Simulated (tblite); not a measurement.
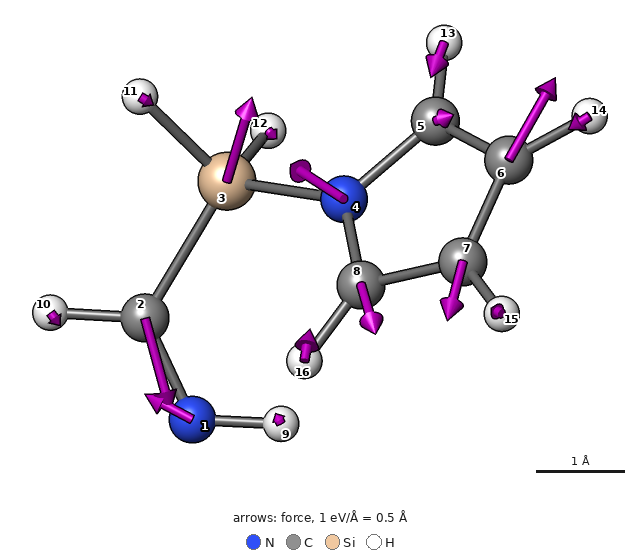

Starting geometry of C5H8N2Si with the computed forces as purple arrows. A ball-and-stick model, seen from a free direction.

Computed with GFN2-xTB geometry optimisation, gas phase (tblite 0.8.0). 

Question: What follows when this structure is relaxed?

Answer: It isn't relaxed: the largest force vector, on N4, is 2.49 eV/Å. The final displacements have little in common with the starting forces (cosine between the two patterns 0.07). The largest move after the best rigid fit is that of H10, 0.71 Å. Largest moves by element: H 0.71 Å, N 0.33 Å, C 0.31 Å, Si 0.31 Å. Some distances before and after: C2–Si3 1.836 → 1.912 Å, Si3–N4 1.797 → 1.748 Å, C6–C7 1.374 → 1.416 Å, Si3–H11 1.494 → 1.464 Å. Bond angles that change, for instance: H11–Si3–H12 106.6° → 113.9°, N4–C8–H16 126.9° → 120.5°, Si3–N4–C5 121.7° → 127.4°. Among other motions, torsion angles change about Si3–N4 by about 30°, C2–Si3 by about 25°. The energy falls by 32.6 kJ/mol in 132 geometry steps. The run took 1.5 s on 1 thread of Arm Neoverse N1, on a shared host.
